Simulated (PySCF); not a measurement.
**NMR shielding calculation, with input and output: C$_{3}$H$_{6}$F$_{2}$Si**

The run: NMR shielding calculation of C$_{3}$H$_{6}$F$_{2}$Si. Method and program: GIAO PBE0/pcSseg-1 NMR shielding, non-relativistic, gas phase (PySCF 2.14.0).

The geometry comes from this level: GFN2-xTB, normal-mode sample at 1000 K. It belongs to a series of runs on one base structure; here: normal-mode sample 5 at 1000 K. Figures and captions count atoms from 1; the log counts them from 0 in places.

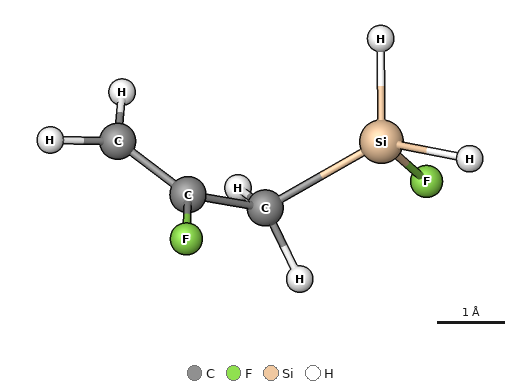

Fig. 1: The input geometry (ball-and-stick view, seen at a tilt). Bond lengths as drawn: C–C 1.33 to 1.47 Å, C–F 1.35 Å, C–H 1.10 to 1.21 Å, C–Si 2.03 Å, F–Si 1.63 Å and H–Si 1.55 to 1.67 Å.

## Input file
```
{"job": {"kind": "nmr", "xc": "PBE0", "basis": "pcSseg-1"}, "charge": 0, "multiplicity": 1}
C     -2.080146     0.081640     0.205430
C     -0.976976    -0.551806    -0.196065
F     -1.102257    -1.894405    -0.114842
C      0.315356    -0.001155    -0.640924
Si     1.882360     0.194184     0.639140
F      2.810933     0.940711    -0.468012
H     -3.159752    -0.313674     0.354660
H     -1.966083     1.211854     0.354060
H      0.972383    -0.443443    -1.554168
H      0.023729     0.996415    -0.986330
H      1.690879     0.979295     1.963075
H      3.068085    -0.847394     1.182685
```

The first line tells a small driver script what to run in PySCF; the rest is the geometry in Å.

Run on 1 CPU thread, shared host.

Command:
```bash
OMP_NUM_THREADS=1 python <driver script> task.json out
```

## Output
```
coarse grid: 10776 points
cycle   1  E = -606.4414475053  dE =  3.315e-01  |g| = 7.290e-01  |ddm| = 2.968e+00
cycle   2  E = -606.3316718624  dE =  1.098e-01  |g| = 1.118e+00  |ddm| = 1.370e+00
cycle   3  E = -606.5350609965  dE = -2.034e-01  |g| = 8.939e-02  |ddm| = 8.564e-01
cycle   4  E = -606.5365699698  dE = -1.509e-03  |g| = 4.100e-02  |ddm| = 1.161e-01
cycle   5  E = -606.5369415053  dE = -3.715e-04  |g| = 1.136e-02  |ddm| = 3.735e-02
cycle   6  E = -606.5369673740  dE = -2.587e-05  |g| = 4.109e-03  |ddm| = 1.173e-02
cycle   7  E = -606.5369715887  dE = -4.215e-06  |g| = 5.987e-04  |ddm| = 3.588e-03
final grid: 100992 points
cycle   8  E = -606.5836303861  dE = -2.220e-05  |g| = 5.602e-03  |ddm| = 1.683e-02
cycle   9  E = -606.5836237302  dE =  6.656e-06  |g| = 8.096e-03  |ddm| = 1.062e-02
cycle  10  E = -606.5836377015  dE = -1.397e-05  |g| = 7.146e-04  |ddm| = 6.040e-03
cycle  11  E = -606.5836377826  dE = -8.105e-08  |g| = 2.105e-04  |ddm| = 6.549e-04
cycle  12  E = -606.5836377906  dE = -8.022e-09  |g| = 7.099e-05  |ddm| = 1.922e-04
cycle  13  E = -606.5836377916  dE = -9.750e-10  |g| = 3.027e-05  |ddm| = 7.954e-05
```

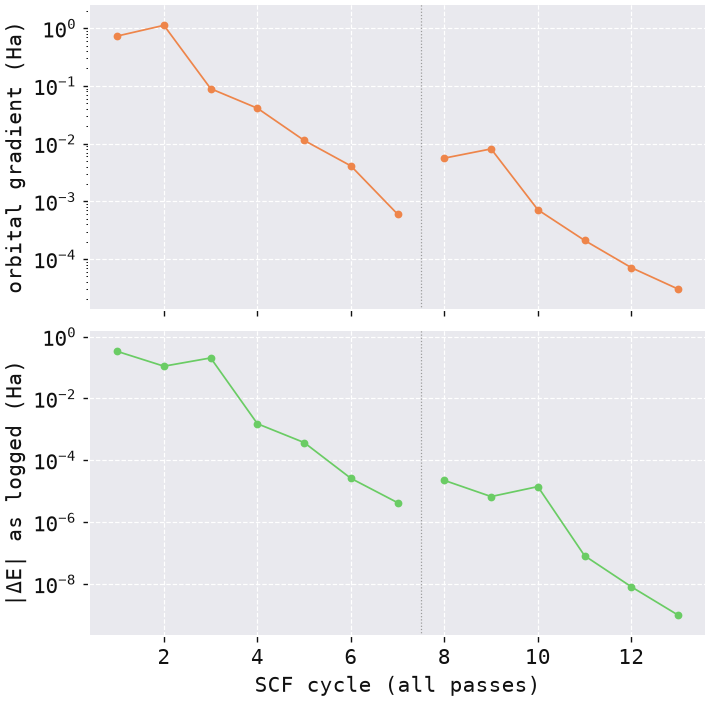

Fig. 2: Convergence of the self-consistent field: orbital gradient and size of the energy change against the SCF cycle. The dotted line marks the change from a coarse to the final integration grid. The first 7 cycles use a coarse grid, the final grid takes over at cycle 8, and the field converges after 13 cycles in all.

```
converged SCF energy = -606.5836377916

GIAO shielding tensors (ppm)
atom      isotropic    diamagn.    paramagn.     s11        s22        s33       span
  0 C       79.510     258.920    -179.410    -11.867    103.493    146.905    158.773
  1 C       16.308     246.668    -230.360    -87.835     63.147     73.613    161.449
  2 F      250.541     475.119    -224.578    143.174    263.023    345.426    202.251
  3 C      148.164     253.180    -105.016    117.937    141.926    184.628     66.692
  4 Si     332.389     873.868    -541.479    279.553    300.321    417.294    137.741
  5 F      363.308     469.321    -106.013    303.104    355.278    431.541    128.437
  6 H       24.724      27.155      -2.431     22.765     23.098     28.309      5.544
  7 H       26.372      30.434      -4.062     24.159     24.763     30.195      6.036
  8 H       25.967      26.592      -0.625     22.231     25.634     30.036      7.805
  9 H       28.218      31.414      -3.196     23.871     29.428     31.354      7.484
 10 H       24.671      26.601      -1.930     22.711     23.007     28.294      5.583
 11 H       23.518      24.318      -0.800     20.923     22.176     27.457      6.534
```

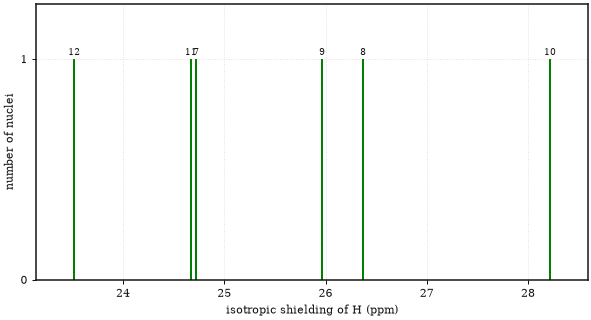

Fig. 3: Isotropic shieldings of the hydrogen nuclei in this fixed geometry, labelled by atom number; shielding grows to the right, so chemical shift grows to the left. The least shielded is H12 (23.5 ppm), the most shielded H10 (28.2 ppm).

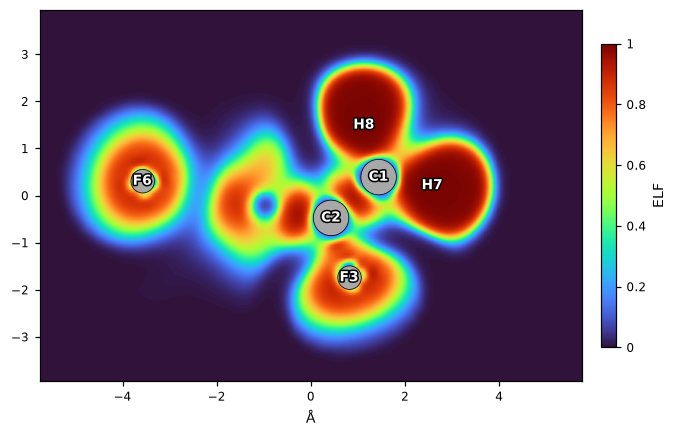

Fig. 4: Electron localisation function on the plane of atoms H7, C1 and H8. Grey discs, where drawn, cover atomic cores. The plane passes through C, F and H nuclei. C–C (1.33 Å): the ELF peaks at about 0.95 between the atoms; a double or triple bond. C–F (1.35 Å): the ELF peaks at about 0.85 between the atoms (a shared but strongly polarised pair).

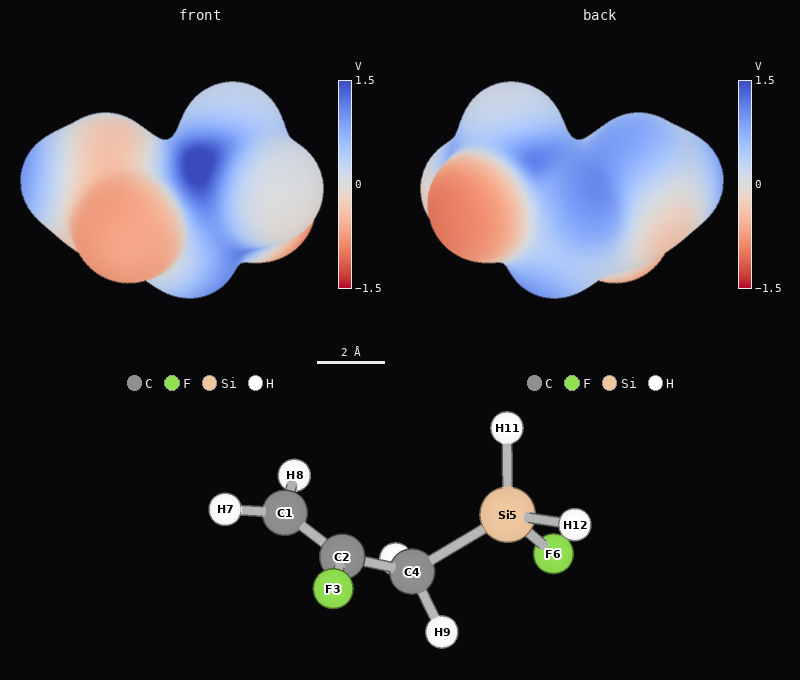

Fig. 5: The electrostatic potential painted on the density surface at 0.001 e/bohr³, seen face on and from behind; the colour scale runs from red (negative) to blue (positive). The bare structure is drawn below in the same view.

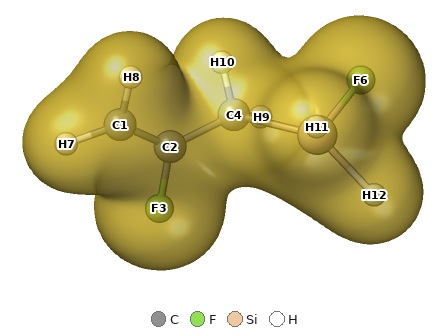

Fig. 6: Isosurface of the total electron density at 0.05 e/Å³ (yellow), seen from the side. At this value the surface is in one piece. On the grid the lowest density along these lines, outside the cores, is 2.3 e/Å³ (C–C, 1.33 Å), 1.8 e/Å³ (C–F, 1.35 Å), 0.87 e/Å³ (Si–F, 1.63 Å) and 0.65 e/Å³ (C–Si, 2.03 Å).

## Results in brief

```tsv
quantity	value
outcome	converged
total energy	−606.583638 hartree
HOMO	−7.25 eV
LUMO	−1.17 eV
dipole moment	1.27 D
isotropic shielding, C	16.3 to 148.2 ppm
isotropic shielding, F	250.5 to 363.3 ppm
isotropic shielding, Si	332.4 ppm
isotropic shielding, H	23.5 to 28.2 ppm
wall time	30 s
peak memory	0.68 GiB
```

Hardware used: one thread of Arm Neoverse N1. The machine was shared with other jobs.
